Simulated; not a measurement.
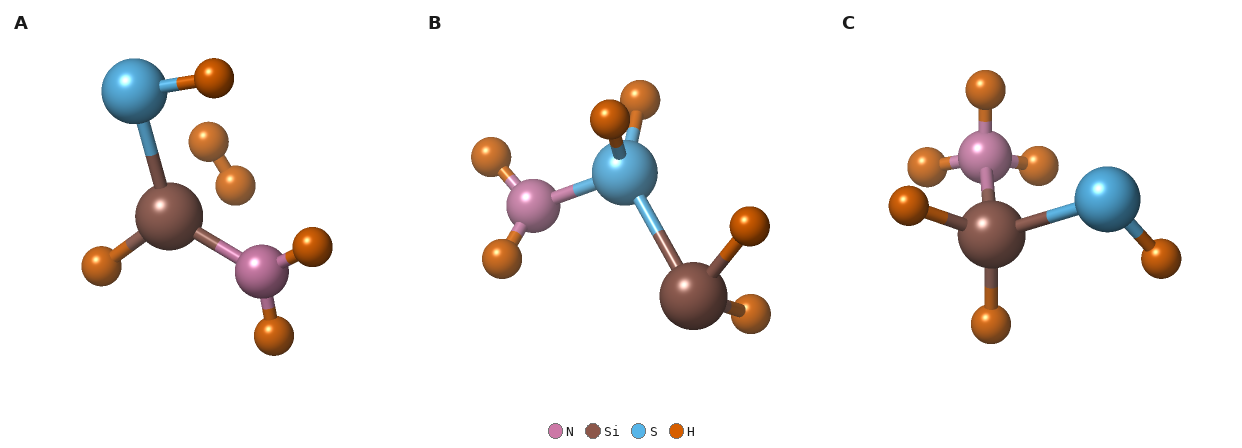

3 stationary structures of one formula. State: charge +1, singlet. Geometries: PBE-D4/def2-SVP. Electronic energies: PBE-D4/def2-SVP, without zero-point energy. No frequency run is at hand to confirm each as a minimum. Each is one conformer, not always the lowest.

### Rank them by energy, lowest first.

C is lowest; A lies 143.1 kJ/mol above it, B lies 510.6 kJ/mol above it.

Time and hardware: 3 timed runs behind this (inputs of 9 atoms) took 19 to 37 s of wall time each, on 2 threads of Arm Neoverse V1. The hosts were shared, and the program was a development build.
